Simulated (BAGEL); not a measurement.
# CH7NOSi (SMILES OCN[SiH3]): RI-MP2/cc-pVDZ (density fitting with cc-pvqz-jkfit)

What is the energy change on altering one bond length of CH7NOSi at RI-MP2/cc-pVDZ (density fitting with cc-pvqz-jkfit)? 

Program for the calculation: BAGEL 1.2.2.

## (1) The molecule

CH7NOSi: 11 atoms, total charge 0, spin state singlet. SMILES: `OCN[SiH3]`. Geometry: relaxed at PBE0-D4/def2-TZVP. This is one conformer, not always the lowest.

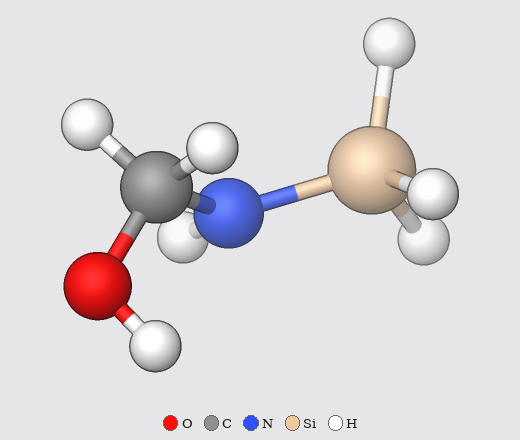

Viewed from a chosen angle; oxygen red, carbon grey, nitrogen blue, silicon light orange, hydrogen white.

## (2) A single-point energy at RI-MP2/cc-pVDZ (density fitting with cc-pvqz-jkfit)

Contents of job.json:

```json
{ "bagel": [

{
  "title": "molecule",
  "basis": "cc-pvdz.json",
  "df_basis": "cc-pvqz-jkfit",
  "angstrom": true,
  "geometry": [
    { "atom": "O", "xyz": [      -1.208000,       1.808500,      -0.668400 ] },
    { "atom": "C", "xyz": [      -0.009800,       1.197800,      -0.260600 ] },
    { "atom": "N", "xyz": [       0.021500,      -0.204300,      -0.552200 ] },
    { "atom": "Si", "xyz": [       0.472500,      -1.425900,       0.571200 ] },
    { "atom": "H", "xyz": [      -1.930700,       1.291100,      -0.299300 ] },
    { "atom": "H", "xyz": [       0.776900,       1.753100,      -0.781300 ] },
    { "atom": "H", "xyz": [       0.150800,       1.320600,       0.820400 ] },
    { "atom": "H", "xyz": [       0.033200,      -0.410500,      -1.539700 ] },
    { "atom": "H", "xyz": [      -0.212700,      -1.140500,       1.860100 ] },
    { "atom": "H", "xyz": [       1.934400,      -1.515500,       0.858100 ] },
    { "atom": "H", "xyz": [       0.037100,      -2.731600,       0.012700 ] }
  ]
},

{ "title": "hf", "charge": 0 },

{ "title": "mp2", "charge": 0, "ncore": 8 }

]}
```

The basis set cc-pVDZ is read from a file made from the Basis Set Exchange's data (not shown).

Command:

```
$ BAGEL_NUM_THREADS=1 BAGEL job.json > job.out
```

Log:

```text
* using 1 threads per process

  ===============================================================
  ===============================================================

  *** Geometry ***

  { "atom" : "O", "xyz" : [     -2.282789,      3.417570,     -1.263093 ] },
  { "atom" : "C", "xyz" : [     -0.018519,      2.263514,     -0.492463 ] },
  { "atom" : "N", "xyz" : [      0.040629,     -0.386071,     -1.043507 ] },
  { "atom" : "Si", "xyz" : [      0.892896,     -2.694560,      1.079412 ] },
  { "atom" : "H", "xyz" : [     -3.648494,      2.439825,     -0.565595 ] },
  { "atom" : "H", "xyz" : [      1.468128,      3.312879,     -1.476443 ] },
  { "atom" : "H", "xyz" : [      0.284971,      2.495572,      1.550331 ] },
  { "atom" : "H", "xyz" : [      0.062739,     -0.775733,     -2.909611 ] },
  { "atom" : "H", "xyz" : [     -0.401945,     -2.155233,      3.515080 ] },
  { "atom" : "H", "xyz" : [      3.655486,     -2.863880,      1.621574 ] },
  { "atom" : "H", "xyz" : [      0.070109,     -5.161976,      0.024000 ] },

  Number of auxiliary basis functions:      823

  Since a DF basis is specified, we compute 2- and 3-index integrals:
    o Being stored without compression. Storage requirement is 0.059 GB

  Number of basis functions:       95
  Number of electrons      :       42

    * METHOD: MOLECULE                             0.57

  *** RHF ***

  === Nuclear Repulsion ===
   173.7281603865

      * DIIS with orbital gradients will be used.

  === RHF iteration (cc-pvdz.json) ===
      0       -459.95663199          0.01498084           0.11
      1       -460.13422978          0.00917272           0.10
      2       -460.19719099          0.00133243           0.12
      3       -460.19907412          0.00019892           0.10
      4       -460.19911181          0.00005394           0.10
      5       -460.19911563          0.00001343           0.10
      6       -460.19911589          0.00000550           0.10
      7       -460.19911593          0.00000169           0.10
      8       -460.19911593          0.00000050           0.10
      9       -460.19911593          0.00000015           0.10
     10       -460.19911593          0.00000005           0.10
     11       -460.19911593          0.00000001           0.10
     12       -460.19911593          0.00000000           0.12
    * SCF iteration converged.

    * Permanent dipole moment:
           (   -0.092095,     0.359632,    -0.035194) a.u.

    * METHOD: HF                                   1.59

  *** RHF ***

  === Nuclear Repulsion ===
   173.7281603865

      * DIIS with orbital gradients will be used.

  === RHF iteration (cc-pvdz.json) ===
      0       -460.19911593          0.00000000           0.10
    * SCF iteration converged.

    * Permanent dipole moment:
           (   -0.092095,     0.359632,    -0.035193) a.u.

  === DF-MP2 calculation ===

    * freezing 8 orbitals
    * 3-index integral transformation done
    * assembly done

      MP2 correlation energy:   -0.6029290816      0.07

      MP2 total energy:       -460.8020450119

    * METHOD: MP2                                  0.29

  ===============================================================
```

It took 2.7 s on 1 thread of Intel Xeon 6975P-C (Granite Rapids), shared host; peak memory 0.2 GiB.

## (3) The distorted shape, same level

Contents of input.json:

```json
{ "bagel": [

{
  "title": "molecule",
  "basis": "cc-pvdz.json",
  "df_basis": "cc-pvqz-jkfit",
  "angstrom": true,
  "geometry": [
    { "atom": "O", "xyz": [      -1.213850,       1.911600,      -0.174650 ] },
    { "atom": "C", "xyz": [      -0.015650,       1.300900,       0.233150 ] },
    { "atom": "N", "xyz": [       0.015650,      -0.101200,      -0.058450 ] },
    { "atom": "Si", "xyz": [       0.466650,      -1.322800,       1.064950 ] },
    { "atom": "H", "xyz": [      -1.936550,       1.394200,       0.194450 ] },
    { "atom": "H", "xyz": [       0.771050,       1.856200,      -0.287550 ] },
    { "atom": "H", "xyz": [       0.144950,       1.423700,       1.314150 ] },
    { "atom": "H", "xyz": [       0.033200,      -0.410500,      -1.539700 ] },
    { "atom": "H", "xyz": [      -0.218550,      -1.037400,       2.353850 ] },
    { "atom": "H", "xyz": [       1.928550,      -1.412400,       1.351850 ] },
    { "atom": "H", "xyz": [       0.031250,      -2.628500,       0.506450 ] }
  ]
},

{
  "title": "hf"
},

{
  "title": "mp2",
  "ncore": 8
}

]}
```

The basis set cc-pVDZ is read from a file made from the Basis Set Exchange's data (not shown).

Command:

```
$ BAGEL_NUM_THREADS=1 BAGEL input.json > input.out
```

Log:

```text
* using 1 threads per process

  ===============================================================
  ===============================================================

  *** Geometry ***

  { "atom" : "O", "xyz" : [     -2.293844,      3.612400,     -0.330041 ] },
  { "atom" : "C", "xyz" : [     -0.029574,      2.458345,      0.440590 ] },
  { "atom" : "N", "xyz" : [      0.029574,     -0.191240,     -0.110454 ] },
  { "atom" : "Si", "xyz" : [      0.881841,     -2.499730,      2.012464 ] },
  { "atom" : "H", "xyz" : [     -3.659549,      2.634656,      0.367457 ] },
  { "atom" : "H", "xyz" : [      1.457073,      3.507710,     -0.543391 ] },
  { "atom" : "H", "xyz" : [      0.273916,      2.690403,      2.483384 ] },
  { "atom" : "H", "xyz" : [      0.062739,     -0.775733,     -2.909611 ] },
  { "atom" : "H", "xyz" : [     -0.413000,     -1.960402,      4.448132 ] },
  { "atom" : "H", "xyz" : [      3.644431,     -2.669049,      2.554626 ] },
  { "atom" : "H", "xyz" : [      0.059054,     -4.967145,      0.957052 ] },

  Number of auxiliary basis functions:      823

  Since a DF basis is specified, we compute 2- and 3-index integrals:
    o Being stored without compression. Storage requirement is 0.059 GB

  Number of basis functions:       95
  Number of electrons      :       42

    * METHOD: MOLECULE                             0.57

  *** RHF ***

  === Nuclear Repulsion ===
   171.5291657910

      * DIIS with orbital gradients will be used.

  === RHF iteration (cc-pvdz.json) ===
      0       -459.83715632          0.01519583           0.11
      1       -460.01438127          0.01033276           0.10
      2       -460.09816082          0.00158580           0.12
      3       -460.10095147          0.00059620           0.10
      4       -460.10128974          0.00018680           0.10
      5       -460.10133161          0.00005202           0.10
      6       -460.10133624          0.00001659           0.10
      7       -460.10133685          0.00000326           0.10
      8       -460.10133686          0.00000141           0.10
      9       -460.10133687          0.00000061           0.10
     10       -460.10133687          0.00000024           0.10
     11       -460.10133687          0.00000013           0.10
     12       -460.10133687          0.00000006           0.12
     13       -460.10133687          0.00000003           0.11
     14       -460.10133687          0.00000001           0.10
    * SCF iteration converged.

    * Permanent dipole moment:
           (   -0.099741,     0.330484,    -0.019494) a.u.

    * METHOD: HF                                   1.80

  *** RHF ***

  === Nuclear Repulsion ===
   171.5291657910

      * DIIS with orbital gradients will be used.

  === RHF iteration (cc-pvdz.json) ===
      0       -460.10133687          0.00000001           0.10
    * SCF iteration converged.

    * Permanent dipole moment:
           (   -0.099741,     0.330484,    -0.019495) a.u.

  === DF-MP2 calculation ===

    * freezing 8 orbitals
    * 3-index integral transformation done
    * assembly done

      MP2 correlation energy:   -0.6168768718      0.07

      MP2 total energy:       -460.7182137400

    * METHOD: MP2                                  0.29

  ===============================================================
```

Wall time 2.9 s (1 thread of Intel Xeon 6975P-C (Granite Rapids), shared host); peak memory 0.2 GiB.

## (4) Outcome

Level: RI-MP2/cc-pVDZ (density fitting with cc-pvqz-jkfit), 8 core orbitals frozen.

```
                                                         quantity          value
                                        first shape: total energy  -460.80205 Eh
         first shape: correlation energy (8 core orbitals frozen)     -602.9 mEh
                                    distorted shape: total energy  -460.71821 Eh
     distorted shape: correlation energy (8 core orbitals frozen)     -616.9 mEh
energy change with the N3–H8 bond stretched from 1.009 to 1.513 Å       2.281 eV
```

**Reading.** One bond (distorted shape) is far stretched, which a spin-restricted single reference describes badly; perturbation theory on it can break down and give far too much correlation. With the N3–H8 bond stretched from 1.009 to 1.513 Å the energy rises by 2.28 eV (53 kcal/mol). The first shape isn't relaxed at this level, so the change isn't measured from a minimum. A restricted reference can't describe the breaking bond well at this length.
